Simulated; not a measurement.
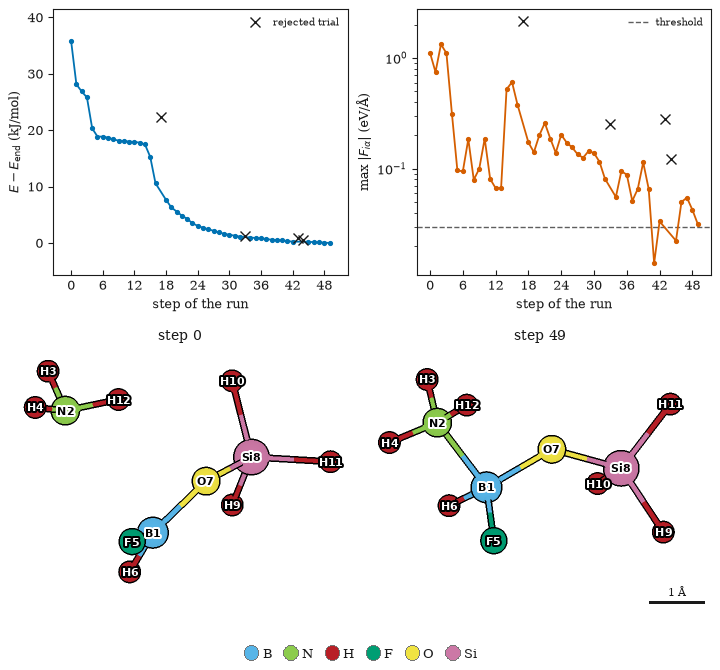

First and last geometry of a relaxation of BSiNH7OF, with the history of the run. The picture is a ball-and-stick view, seen at a tilt.

The run was meant to prepare an end point of a later path (reaction) calculation, from a guessed geometry; whether the relaxed structure still is that end point isn't judged here.

Theory: RHF/6-31G*.

The input:
```yaml
crystal:
  periodic: [false, false, false]
  atoms:
    - { symbol: B, position_ang: [-0.068183, 0.458154, -0.419156] }
    - { symbol: "N", position_ang: [-0.036449, -0.070394, 2.275822] }
    - { symbol: H, position_ang: [-0.626488, -0.084202, 3.086651] }
    - { symbol: H, position_ang: [0.83159, -0.508049, 2.520631] }
    - { symbol: F, position_ang: [1.199865, 0.10473, -0.464147] }
    - { symbol: H, position_ang: [-0.896083, -0.263208, -0.859408] }
    - { symbol: O, position_ang: [-0.352473, 1.721328, 0.043419] }
    - { symbol: Si, position_ang: [-1.746267, 2.59662, 0.158369] }
    - { symbol: H, position_ang: [-2.872646, 1.861238, -0.443699] }
    - { symbol: H, position_ang: [-2.028206, 2.841861, 1.584536] }
    - { symbol: H, position_ang: [-1.566996, 3.884482, -0.529358] }
    - { symbol: H, position_ang: [0.164135, 0.909141, 2.04584] }
basis:
  gaussian: { orbitals: "6-31G*" }
hamiltonian:
  xc: hf
relax:
  f_tol: 0.03
  max_steps: 50
```

Launched with:
```bash
dft run input.yaml --threads 1 --pin off --max-ram 2048MiB --backend cpu --events-out ev --progress --plain --runs-dir out
```

**What do the curves and the structures tell?**

The relaxation stopped without meeting its thresholds, so the last structure isn't shown to be converged. It used up its limit of 50 steps. H10 moves most after the best rigid fit: 2.19 Å. By element the largest moves are H 2.19 Å, B 1.04 Å, O 0.79 Å, F 0.70 Å, N 0.60 Å, Si 0.28 Å. Near-neighbour distances that change, for instance: B1–N2 2.747 → 1.694 Å, B1–F5 1.317 → 1.378 Å, B1–O7 1.375 → 1.415 Å, B1–H6 1.183 → 1.209 Å. New bonds form, among them: B1–N2 (2.75 → 1.69 Å). Among the angles between lasting bonds that change: H6–B1–O7 122.7° → 116.5°, F5–B1–H6 119.8° → 113.8°, O7–Si8–H10 108.5° → 111.5°. Among other motions, groups turn about O7–Si8 by about 60°. After 45 accepted moves (49 points after the start) the energy has fallen by 35.8 kJ/mol. Largest force component: 1.1 eV/Å at the start, 0.031 eV/Å at the end. The line search rejected the trial steps at points 17, 33, 43, 44 of the run, counted from 0. The forces were under the threshold at step 41 (counted from 0), but the run went on from there. The run took 2.5 min on 1 thread of Arm Neoverse V1, with other jobs on the host, peak memory 0.17 GiB.

Limits of the set-up: the start holds two separate molecules, 2.2 Å apart at their closest, whose relative position is a soft coordinate and is computed without a dispersion correction; Hartree-Fock leaves out electron correlation.
